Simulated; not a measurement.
Nudged elastic band, with input and output: CH7AlSSi2 (part 1 of 2)

System: CH7AlSSi2.
Method: RKS B3LYP-D4/cc-pVDZ.

The run did not end well. One setting was made poor on purpose. It belongs to a series of runs on one base structure; here: band between the two ends.

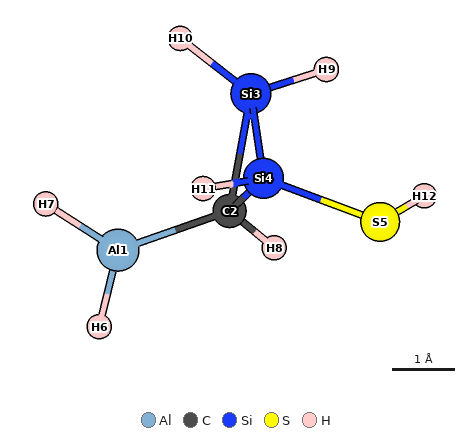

Fig. 1: The starting structure (ball-and-stick view, seen at a tilt; atoms are numbered from 1 in the order of the input). Sticks mark near contacts.

Input:
```yaml
crystal:
  periodic: [false, false, false]
  atoms:
    - { symbol: Al, position_ang: [-0.368741, 0.943715, 2.038996] }
    - { symbol: C, position_ang: [-0.432656, 0.45636, 0.158131] }
    - { symbol: Si, position_ang: [1.182705, 0.596481, -0.917839] }
    - { symbol: Si, position_ang: [0.123028, -1.307858, -0.348442] }
    - { symbol: S, position_ang: [-1.122161, -2.448689, -1.70968] }
    - { symbol: H, position_ang: [-1.541007, 1.792079, 2.699897] }
    - { symbol: H, position_ang: [0.882333, 0.474387, 2.903689] }
    - { symbol: H, position_ang: [-1.343354, 0.831854, -0.334361] }
    - { symbol: H, position_ang: [0.961984, 1.155698, -2.283092] }
    - { symbol: H, position_ang: [2.39266, 1.168866, -0.258939] }
    - { symbol: H, position_ang: [0.51484, -2.239019, 0.745723] }
    - { symbol: H, position_ang: [-1.17273, -1.478974, -2.660086] }
basis:
  gaussian: { orbitals: cc-pVDZ }
hamiltonian:
  xc: b3lyp
  dispersion: d4
neb:
  order_check: false
  images: 7
  f_tol: 0.05
  max_iterations: 19
  initial_path: linear
  final_atoms:
    - { symbol: Al, position_ang: [0.05329795, 1.10371802, 2.00943976] }
    - { symbol: C, position_ang: [0.21564558, 0.1992679, 0.29932229] }
    - { symbol: Si, position_ang: [1.48789767, 0.73771911, -0.73839357] }
    - { symbol: Si, position_ang: [-0.94893147, -1.17484782, -0.1658102] }
    - { symbol: S, position_ang: [-0.67711921, -1.95964295, -2.19080426] }
    - { symbol: H, position_ang: [-1.10072109, 0.68165029, 3.01867207] }
    - { symbol: H, position_ang: [1.08467067, 2.25876478, 2.37367667] }
    - { symbol: H, position_ang: [-2.3681278, -0.72312255, -0.01243924] }
    - { symbol: H, position_ang: [1.78112688, 0.20770086, -2.09937815] }
    - { symbol: H, position_ang: [2.41056775, 1.83661216, -0.33408123] }
    - { symbol: H, position_ang: [-0.73644053, -2.38533791, 0.68708043] }
    - { symbol: H, position_ang: [-1.1249654, -0.83758189, -2.81328758] }
```

Launched with:
```bash
dft run input.yaml --threads 2 --pin off --max-ram 3072MiB --backend cpu --events-out ev --progress --plain --runs-dir out
```

Output:
```
Engine: dft, x86_64-unknown-linux-gnu
Functional definition: B3LYP
  parameter a0 = 0.2
  parameter ax = 0.72
  parameter ac = 0.81
  exchange = (1 - a0 - ax)*slater_x + ax*b88_x + a0*exact_x
  correlation = (1 - ac)*vwn_rpa_c + ac*lyp_c
1342 factors; integrals over basis functions are off by at most 3.0e-4 eV
mean field evaluation 1: about -34332.0795 eV, gradient 5.6e1 eV
mean field evaluation 2: about -34316.7991 eV, gradient 8.3e1 eV
mean field evaluation 4: about -34339.9408 eV, gradient 4.9e0 eV
mean field evaluation 8: about -34340.0384 eV, gradient 7.4e-2 eV
mean field evaluation 16: about -34340.0384 eV, gradient 1.5e-5 eV
mean field -34340.03843352 eV, -1261.9731359178 hartree, gradient 1.5e-5 eV, S^2 0.000000; 0 other end points of the search recorded, 0 dependent functions left out
the calculation of the forces begins
reference -34340.03876391 eV, -1261.9731480596 hartree; 35, 35 occupied and 86, 86 virtual orbitals, 1342 factors
1342 factors; integrals over basis functions are off by at most 6.7e-4 eV
mean field evaluation 32: about -34340.0010 eV, gradient 3.8e-5 eV
mean field -34340.00103989 eV, -1261.9717617274 hartree, gradient 3.9e-5 eV, S^2 0.000000; 0 other end points of the search recorded, 0 dependent functions left out
[... from here on the field's lines of each further geometry are left out, up to the last ...]
NEB iter   1: max|band force component| = 4.875e0 eV/Å  barrier→ = 5.5725 eV  barrier← = 5.5828 eV  Δτ_max = 0.2000 Å  (247 SCF iters)
NEB iter   2: max|band force component| = 3.480e0 eV/Å  barrier→ = 3.9506 eV  barrier← = 3.9609 eV  Δτ_max = 0.2000 Å  (209 SCF iters)
NEB iter   3: max|band force component| = 7.123e0 eV/Å  barrier→ = 2.9693 eV  barrier← = 2.9796 eV  Δτ_max = 0.1014 Å  (201 SCF iters)
NEB iter   4: max|band force component| = 7.622e-1 eV/Å  barrier→ = 2.7740 eV  barrier← = 2.7843 eV  Δτ_max = 0.2000 Å  (197 SCF iters)
NEB iter   5: max|band force component| = 1.733e0 eV/Å  barrier→ = 2.4897 eV  barrier← = 2.5000 eV  CI = image 4  Δτ_max = 0.2000 Å  (193 SCF iters)
NEB iter   6: max|band force component| = 1.672e0 eV/Å  barrier→ = 2.5939 eV  barrier← = 2.6042 eV  CI = image 4  Δτ_max = 0.1994 Å  (195 SCF iters)
NEB iter   7: max|band force component| = 1.349e0 eV/Å  barrier→ = 2.6373 eV  barrier← = 2.6476 eV  CI = image 4  Δτ_max = 0.1992 Å  (199 SCF iters)
NEB iter   8: max|band force component| = 9.873e-1 eV/Å  barrier→ = 2.6022 eV  barrier← = 2.6124 eV  CI = image 4  Δτ_max = 0.1988 Å  (195 SCF iters)
NEB iter   9: max|band force component| = 6.801e-1 eV/Å  barrier→ = 2.5325 eV  barrier← = 2.5427 eV  CI = image 4  Δτ_max = 0.1985 Å  (191 SCF iters)
NEB iter  10: max|band force component| = 3.253e-1 eV/Å  barrier→ = 2.4634 eV  barrier← = 2.4737 eV  CI = image 4  Δτ_max = 0.1979 Å  (195 SCF iters)
NEB iter  11: max|band force component| = 7.074e-1 eV/Å  barrier→ = 2.4210 eV  barrier← = 2.4313 eV  CI = image 4  Δτ_max = 0.1005 Å  (190 SCF iters)
NEB iter  12: max|band force component| = 1.634e-1 eV/Å  barrier→ = 2.4069 eV  barrier← = 2.4171 eV  CI = image 4  Δτ_max = 0.2000 Å  (189 SCF iters)
NEB iter  13: max|band force component| = 2.436e-1 eV/Å  barrier→ = 2.3940 eV  barrier← = 2.4043 eV  CI = image 4  Δτ_max = 0.1003 Å  (196 SCF iters)
NEB iter  14: max|band force component| = 1.406e-1 eV/Å  barrier→ = 2.3873 eV  barrier← = 2.3976 eV  CI = image 4  Δτ_max = 0.1002 Å  (187 SCF iters)
NEB iter  15: max|band force component| = 1.522e-1 eV/Å  barrier→ = 2.3796 eV  barrier← = 2.3899 eV  CI = image 4  Δτ_max = 0.0500 Å  (185 SCF iters)
NEB iter  16: max|band force component| = 9.018e-2 eV/Å  barrier→ = 2.3761 eV  barrier← = 2.3864 eV  CI = image 4  Δτ_max = 0.0501 Å  (187 SCF iters)
NEB iter  17: max|band force component| = 7.797e-2 eV/Å  barrier→ = 2.3724 eV  barrier← = 2.3827 eV  CI = image 4  Δτ_max = 0.0501 Å  (182 SCF iters)
NEB iter  18: max|band force component| = 5.471e-2 eV/Å  barrier→ = 2.3686 eV  barrier← = 2.3789 eV  CI = image 4  Δτ_max = 0.0501 Å  (187 SCF iters)
the calculation of the forces begins
reference -34339.86073521 eV, -1261.9666056252 hartree; 35, 35 occupied and 86, 86 virtual orbitals, 1342 factors
these checks for a lower state are left out or cut short: starts, cluster_reference, orbital_swaps, neighbouring_geometries, increment
1342 factors; integrals over basis functions are off by at most 6.6e-4 eV
mean field -34339.98122538 eV, -1261.9710335575 hartree, gradient 8.6e-6 eV, S^2 0.000000; 0 other end points of the search recorded, 0 dependent functions left out
the calculation of the forces begins
reference -34339.98155568 eV, -1261.9710456957 hartree; 35, 35 occupied and 86, 86 virtual orbitals, 1342 factors
NEB iter  19: max|band force component| = 5.013e-2 eV/Å  barrier→ = 2.3652 eV  barrier← = 2.3754 eV  CI = image 4  Δτ_max = 0.0500 Å  (183 SCF iters)
```

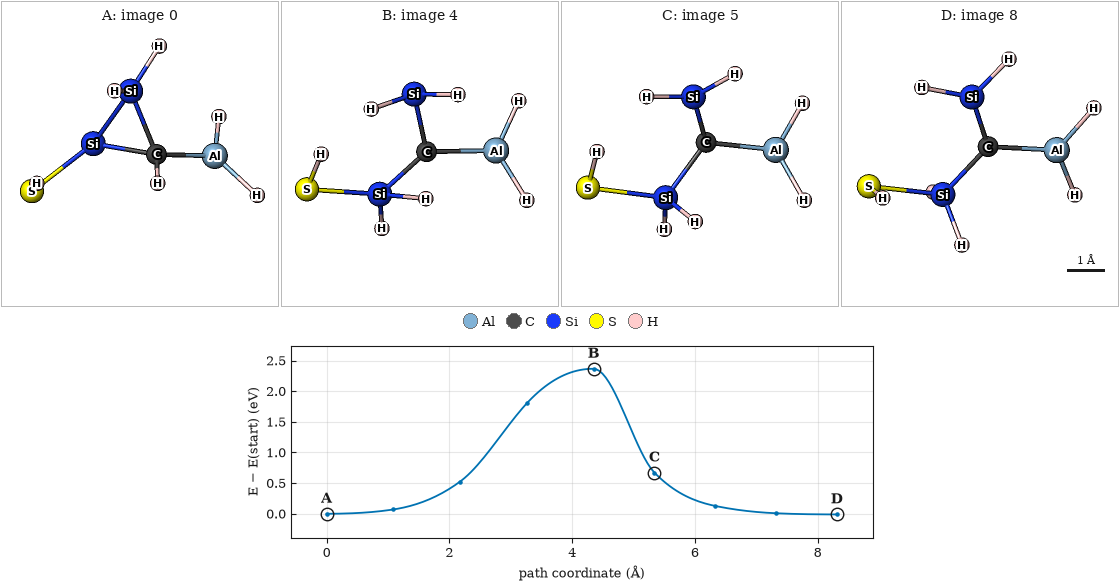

Fig. 2: Images of the last band (counted from 0; ball-and-stick, seen at a tilt) above the energy along the path; the line is a cubic interpolation that uses the forces. The highest image is number 4, 2.365 eV above the start and 2.375 eV above the end (the climbing image); the end lies 0.010 eV below the start. The path is 8.31 Å long. The band had not converged after 19 iterations.

The B3LYP-D4/cc-pVDZ path search behind this (12 atoms in its input) lasted 13 min of wall time on 2 threads of Intel Xeon Platinum 8488C (Sapphire Rapids), with a peak memory of 0.36 GiB. The host was shared, so the time is rough. The program was a development build.
